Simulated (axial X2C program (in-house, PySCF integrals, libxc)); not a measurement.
PbO⁻: relativistic diatomic calculation

- system: PbO⁻, single determinant with Ω = 1/2.
- method: HF, two-component X2C with atomic mean-field Coulomb and Gaunt terms, Pb dyall-acv3z, O dyall-av3z (cores contracted) (axial X2C program (in-house, PySCF integrals, libxc))

### Input
```
{"zs": [82, 8], "q": -1, "bas": ["dyall-acv3z", "dyall-av3z"], "levels": ["PBE0", "HF", "PBE"], "cc": true, "r0": 1.92, "thr": -1.0, "nmax": 90, "npts": 10, "nst": 2, "ntry": 6}
```

The line is the task of a batch: nuclear charges, charge, bases, the levels to run, a first guess of the distance and further settings. This report covers HF with spin-orbit coupling. The log is that of the reference distance 1.976 Å.

The run was one of a batch that the task file lists, launched with:
```bash
python <driver script> task.json out
```

### Output
```
two-component X2C + atomic mean field  HF
basis functions 232  fitting functions 1211  grid points 5078
iter        total energy     max residual
   1     -20960.994218623     1.04e+00
   2     -20961.037054739     1.41e-02
   3     -20961.038349097     8.96e-02
   4     -20961.040186346     1.92e-02
   5     -20961.040563636     6.87e-03
   6     -20961.041171337     2.99e-02
   7     -20961.041904616     2.74e-02
   8     -20961.042908617     1.41e-02
   9     -20961.044096595     7.42e-03
  10     -20961.045928857     4.05e-02
  11     -20961.046689764     2.28e-02
  12     -20961.047166549     1.03e-02
  13     -20961.047448310     1.90e-02
  14     -20961.047726349     1.02e-02
  15     -20961.048346297     1.03e-02
  16     -20961.048477188     8.68e-03
  17     -20961.048618682     7.84e-04
  18     -20961.048629749     6.46e-04
  19     -20961.048633114     3.21e-04
  20     -20961.048633526     5.54e-05
  21     -20961.048633684     1.07e-04
  22     -20961.048633734     6.23e-05
  23     -20961.048633751     7.21e-06
  24     -20961.048633755     1.30e-05
  25     -20961.048633756     5.79e-06
  26     -20961.048633756     6.31e-07
converged
one-electron -29032.13895599  Coulomb 8313.18217594  exact exchange -397.57230580  xc functional 0.00000000  nuclear repulsion 175.67826435  atomic mean-field constant -20.19781226
correlated 11  virtual 293  natural virtual 90  E(MP2) -0.304323346  MP2 remainder -0.015924790
iter   CCSD correlation   residual
   1     -0.290236532   1.84e-01
   2     -0.302879145   1.08e-01
   3     -0.312212249   7.22e-02
   4     -0.316564622   5.06e-02
   5     -0.321090142   3.27e-02
   6     -0.322758372   1.71e-02
   7     -0.323581768   6.74e-03
   8     -0.323635319   3.31e-03
   9     -0.323709717   2.15e-03
  10     -0.323713564   1.38e-03
  11     -0.323718052   8.03e-04
  12     -0.323729977   4.49e-04
  13     -0.323725198   2.81e-04
  14     -0.323727881   1.87e-04
  15     -0.323725273   1.01e-04
  16     -0.323724878   4.48e-05
  17     -0.323724414   2.38e-05
  18     -0.323724431   1.37e-05
(T) -0.015897151101926233  T1 0.1479  D1 0.4399  max T2 0.065
```

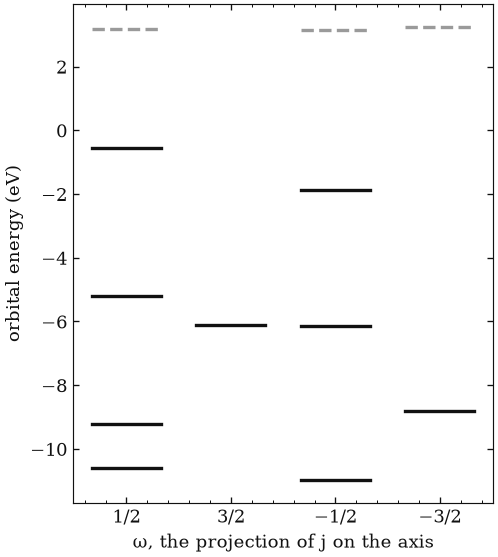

Orbital energies near the frontier at 1.98 Å, filled (solid) and empty (dashed). The highest filled spinor (1/2; 82 % Pb p, 8 % O p) lies at −0.55 eV, the lowest empty one (−1/2; 96 % Pb p, 3 % Pb s) at 3.16 eV.

### Outcome

```tsv
quantity	value
outcome	not converged in a step after the SCF shown
hardware	1 thread of Arm Neoverse V2, 128 GiB of memory available, shared host
wall time	14 s
peak memory	0.77 GiB
```

### Diagnosis

The SCF whose log is shown converged, but a later step did not. The run therefore gave no full result. Hartree–Fock lacks correlation, so it usually binds too weakly.
